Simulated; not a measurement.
A series of calculations on BNH$_{5}$Cl

### Relaxation

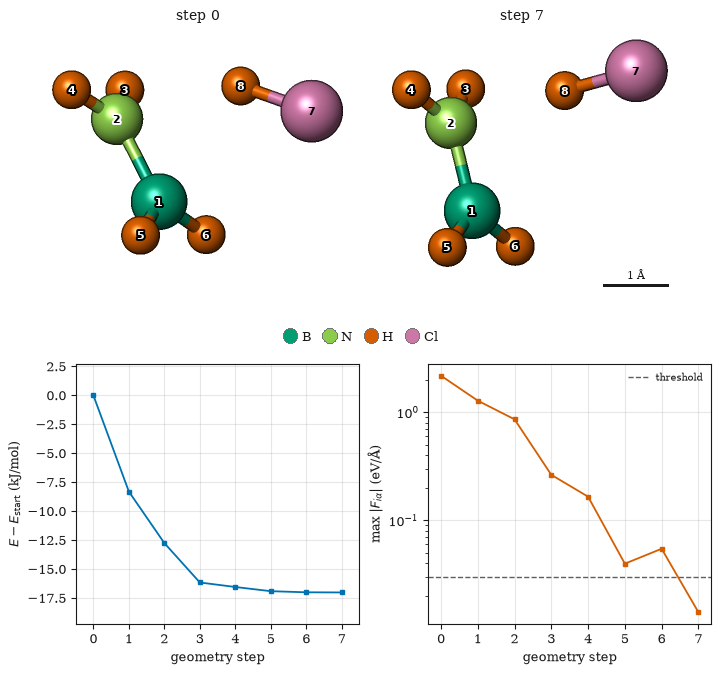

First and last geometry of a relaxation of BNH5Cl, with the history of the run. A ball-and-stick model, seen at a tilt.

The run was meant to prepare an end point of a later path (reaction) calculation, from a guessed geometry; whether the relaxed structure still is that end point isn't judged here.

The calculation used RKS PBE/def2-SVP. (no spin polarisation; force threshold 0.03 eV/Å; at most 50 steps)

**What do the curves and the structures tell?**

It converged. Over 7 geometry steps the energy falls by 17.0 kJ/mol. Largest force component: 2.2 eV/Å at the start, 0.014 eV/Å at the end. Cl7 moves most after the best rigid fit: 0.62 Å. By element the largest moves are Cl 0.62 Å, H 0.36 Å, B 0.24 Å, N 0.19 Å. Near-neighbour distances that change, for instance: B1–N2 1.478 → 1.406 Å, Cl7–H8 1.338 → 1.313 Å.

Limits of the set-up: the start holds two separate molecules, 2.3 Å apart at their closest, whose relative position is a soft coordinate and is computed without a dispersion correction.

### Relaxation

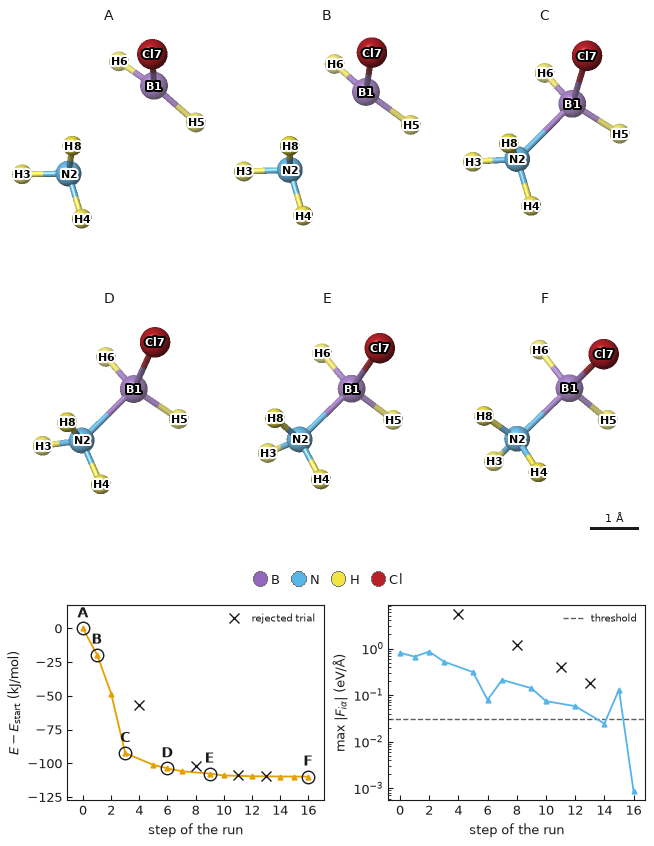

Frames of a relaxation of BNH$_{5}$Cl, marked on the history of the run. A ball-and-stick model, seen from a free direction.

The run was meant to prepare an end point of a later path (reaction) calculation, from a guessed geometry; whether the relaxed structure still is that end point isn't judged here.

All numbers below come from an electronic-structure code, RKS PBE/def2-SVP. (no spin polarisation; force threshold 0.03 eV/Å; at most 50 steps)

Describe the path.

After 12 accepted moves (16 points after the start) the energy has fallen by 109.8 kJ/mol. The largest force component goes from 0.81 to 0.00085 eV/Å. The line search rejected the trial steps at points 4, 8, 11, 13 of the run, counted from 0. The forces were under the threshold at step 14 (counted from 0), but the run went on from there. The atom that moves furthest after the best rigid fit is H3 (0.92 Å). By element the largest moves are H 0.92 Å, B 0.65 Å, Cl 0.49 Å, N 0.47 Å. Some distances before and after: B1–N2 2.729 → 1.637 Å, B1–Cl7 1.831 → 1.864 Å, B1–H5 1.209 → 1.226 Å, N2–H8 1.042 → 1.032 Å. New bonds form, among them: B1–N2 (2.73 → 1.64 Å). Among the angles between lasting bonds that change: H5–B1–H6 125.6° → 115.2°, H5–B1–Cl7 116.8° → 112.8°. Cost: 19 s on 2 threads of Arm Neoverse V1, with other jobs on the host, peak memory 0.14 GiB. From step 0 to 1: B1 moves most (0.19 Å), energy −19.5 kJ/mol. From step 1 to 3: B1 moves most (0.37 Å), energy −72.9 kJ/mol. From step 3 to 6: H atoms move most (0.18 Å), energy −11.3 kJ/mol. From step 6 to 9: H atoms move most (0.25 Å), energy −3.92 kJ/mol. From step 9 to 16: H atoms move most (0.25 Å), energy −2.20 kJ/mol.

Limits of the set-up: the start holds two separate molecules, 2.6 Å apart at their closest, whose relative position is a soft coordinate and is computed without a dispersion correction.

### Path

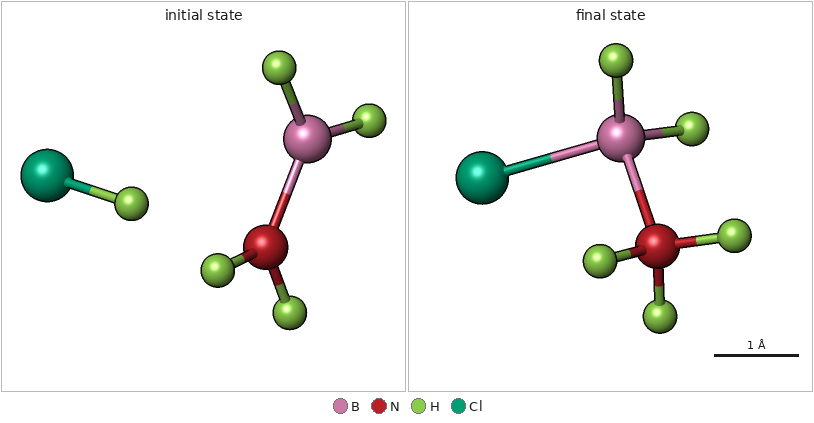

The two relaxed end points of a path for BNH₅Cl. Style: ball-and-stick. Shown at a tilt.

Method: RKS PBE/def2-SVP.

Run with 9 movable images; climbing image; force threshold 0.03 eV/Å; iteration limit 60.

Start:
```xyz
8

B     0.0437   -0.3516    0.2169
N     0.0263   -0.2076    1.6153
H    -0.8170   -0.3334    2.1799
H     0.8747   -0.1114    2.1781
H     1.1070   -0.2640   -0.3626
H    -1.0073   -0.5417   -0.3604
Cl   -0.4073    3.1313    1.1762
H    -0.2406    1.8406    1.3526
```

End:
```xyz
8

B    -0.0048    0.4555    0.1783
N    -0.1259    0.1615    1.7842
H    -0.3002   -0.8359    1.9815
H     0.7400    0.4451    2.2684
H     0.9583   -0.1988   -0.2046
H    -1.0843    0.1250   -0.2989
Cl    0.2905    2.2941    0.0938
H    -0.8941    0.7158    2.1934
```

**What barrier does the band find between them, and by what path?**

The highest point, image 4, lies 0.47 eV above the start and 1.16 eV above the end; the end is at −0.69 eV relative to the start. Breaking: Cl7–H8 (1.31 → 1.49 at the top → 2.88 Å). Forming: B1–Cl7 (3.64 → 2.44 at the top → 1.86 Å), N2–H8 (2.08 → 1.41 at the top → 1.03 Å). The band converged in 9 iterations. The largest component of the band force went from 6.3 to 0.02 eV/Å. The climbing image converged on the top of the path. Its vibrational analysis gives one imaginary mode (787i cm⁻¹), as a transition state must have.

Energies of the converged images:

```tsv
image	path (Å)	E (eV)
0	0.00	0.000
1	0.36	0.008
2	0.71	0.057
3	1.07	0.229
4	1.43	0.471
5	1.81	-0.031
6	2.20	-0.530
7	2.59	-0.621
8	2.98	-0.647
9	3.37	-0.677
10	3.76	-0.690
```

The geometry at the top of the path:

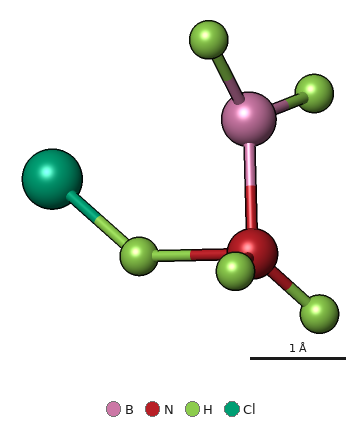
